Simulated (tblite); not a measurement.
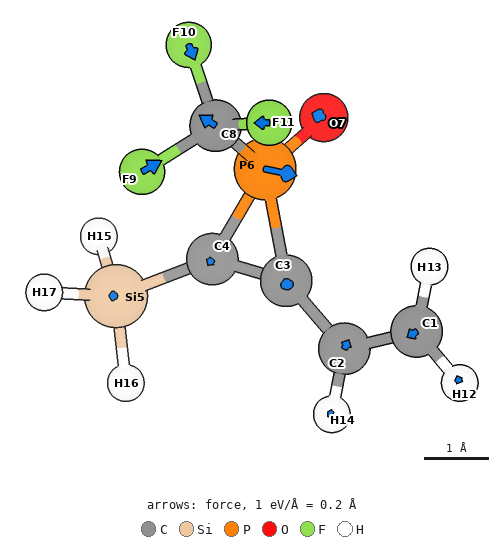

Starting geometry of C$_{5}$H$_{6}$F$_{3}$OPSi with the computed forces as blue arrows. A ball-and-stick model, seen at a tilt.

Computed with tblite 0.8.0, GFN2-xTB geometry optimisation, gas phase. 

What follows when this structure is relaxed?

Answer. It isn't relaxed: the largest force vector, on P6, is 3.62 eV/Å. The final displacements have little in common with the starting forces (cosine between the two patterns 0.25). The atom that moves furthest after the best rigid fit is F9 (0.79 Å). By element the largest moves are F 0.79 Å, H 0.38 Å, O 0.38 Å, C 0.19 Å, P 0.16 Å, Si 0.12 Å. Near-neighbour distances that change, for instance: P6–C8 1.814 → 1.879 Å, C8–F9 1.390 → 1.334 Å, C8–F10 1.377 → 1.333 Å, C2–C3 1.454 → 1.422 Å. Bond angles that change, for instance: C3–P6–O7 113.7° → 132.3°, C4–P6–O7 121.3° → 130.2°, C3–P6–C8 118.4° → 109.8°. Among other motions, torsion angles change about P6–C8 by about 25°. After 96 geometry steps the energy has fallen by 0.640 eV.
